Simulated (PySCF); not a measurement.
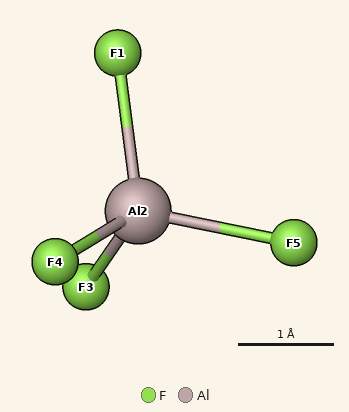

Figure 1. The structure (ball-and-stick view, seen at a tilt; atoms are numbered from 1 in the order of the input). Sticks mark near contacts. Bond lengths as drawn: Al–F 1.69 Å.

Run report: AlF$_{4}$ (charge −1), frequency calculation

- system: AlF$_{4}$, charge −1, SMILES [F][Al-]([F])([F])[F]
- method: HF/6-31+G**, RHF, dispersion D3(0) (PySCF 2.14.0)

The geometry was optimised with HF/6-31+G** symmetrised.

**Input file (calc.py)**
```python
import numpy
from pyscf import gto, symm
from pyscf.hessian import thermo

mol = gto.Mole()
mol.atom = [
    ('F', (-0.179904, -0.282202, 1.654134)),
    ('Al', (0.000043, -0.000019, -0.000032)),
    ('F', (-1.301507, 0.917494, -0.558968)),
    ('F', (0.042811, -1.474008, -0.820748)),
    ('F', (1.438538, 0.838743, -0.274372)),
]
mol.verbose = 3
mol.charge = -1
mol.max_memory = 1860
mol.cart = True
mol.basis = '6-31+g**'
mol.build()

mf = mol.RHF()
mf = mf.density_fit()
mf.disp = 'd3zero'
mf.kernel()

e_final = mf.e_tot
print('E(%s) = %.9f' % ('HF', e_final))
hess = mf.Hessian().kernel()
modes = thermo.harmonic_analysis(mol, hess)
print('frequencies (1/cm)', numpy.round(modes['freq_wavenumber'], 1))
symm.geom.TOLERANCE = 1e-3  # for the symmetry number
th = thermo.thermo(mf, modes['freq_au'], 500, 101325)
thermo.dump_thermo(mol, th)
```

Launched with:
```bash
OMP_NUM_THREADS=1 python calc.py
```

**Output**
```
converged SCF energy = -640.081674231842
E(HF) = -640.081674232

WARN: DFTD3 does not support analytical Hessian, using finite difference

WARN: Mole.unit (angstrom) is changed to Bohr

frequencies (1/cm) [210.7 210.7 322.6 322.6 322.7 649.5 823.9 824.  824.1]
temperature 500.0000 [K]
pressure 101325.00 [Pa]
Rotational constants [GHz] 3.50248 3.50240 3.50234
Symmetry number 3
Zero-point energy (ZPE) 0.01028 [Eh]   26981.586 [J/mol]
                           tot       elec      trans        rot        vib
Entropy [J/mol/K]       350.772      0.000    177.292    107.843     65.636
Cv [J/mol/K]             86.494      0.000     12.472     12.472     61.550
Cp [J/mol/K]             94.808      0.000     20.786     12.472     61.550
Internal energy [J/mol]                      6235.845   6235.845  45056.754
Internal energy [Eh]   -640.05976  -640.08167
Enthalpy [J/mol]                            10393.075   6235.845  45056.754
Enthalpy [Eh]          -640.05818
Gibbs free energy [J/mol]                  -78253.121 -47685.738  12238.545
Gibbs free energy [Eh] -640.12498
```

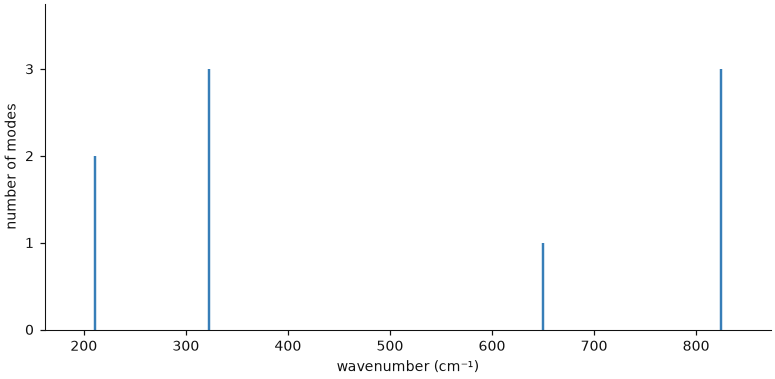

Figure 2. Harmonic vibrational wavenumbers from the force constants; neighbouring modes closer than 3 cm⁻¹ are counted in one stick. 9 modes from 211 to 824 cm⁻¹, none imaginary.

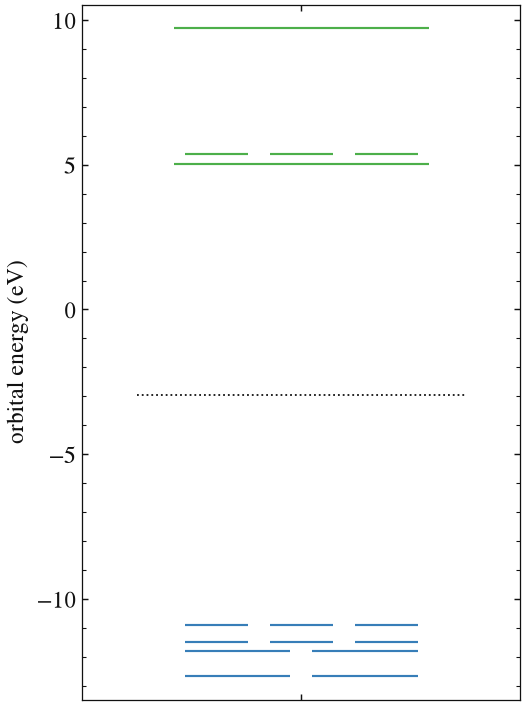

Figure 3. Orbital energies near the frontier; the dotted line parts filled from empty levels, and levels within 0.02 eV of each other stand side by side. Highest filled −10.90 eV, lowest empty 5.02 eV, 15.92 eV apart.

**Summary**

```json
{"quantity": "outcome", "value": "converged"}
{"quantity": "total energy", "value": "−640.081674 hartree"}
{"quantity": "dispersion energy", "value": "−0.002265 hartree"}
{"quantity": "basis functions", "value": "99"}
{"quantity": "HOMO", "value": "−10.90 eV"}
{"quantity": "LUMO", "value": "5.02 eV"}
{"quantity": "zero-point energy", "value": "0.010277 hartree"}
{"quantity": "wavenumbers, lowest and highest", "value": "211 and 824 cm⁻¹"}
{"quantity": "hardware", "value": "1 thread of Intel Xeon @ 2.50GHz (Skylake/Cascade Lake), 189 GiB of memory available, shared host"}
{"quantity": "wall time", "value": "64 s"}
{"quantity": "peak memory", "value": "0.89 GiB"}
```

**Notes**

Further notes kept with the run: dipole of an ion depends on the origin; symmetry number missed.
